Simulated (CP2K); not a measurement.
# Propyne: bond lengths and angles

Propyne (C₃H₄), its geometry optimised with PBE in CP2K. Hydrogen atoms carry no label.

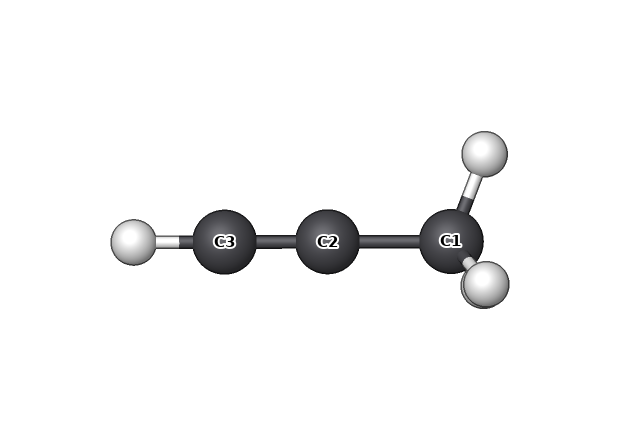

Among the bonds without hydrogen the shortest is a C–C bond with 1.212 Å, the longest a C–C bond with 1.456 Å. As a rule a carbon–carbon single bond measures about 1.54 Å, a double bond 1.34 Å and a triple bond 1.20 Å, so the lengths tell the bonds apart.

| bond | length (Å) |
| --- | --- |
| C1–C2 | 1.456 |
| C2–C3 | 1.212 |

| angle | degrees |
| --- | --- |
| C1–C2–C3 | 179.9 |

Run time: 62 s on 2 threads of Arm Neoverse V1, shared host (CP2K, relaxation, PBE, C3H4, 7 atoms, basis TZV2P-MOLOPT).
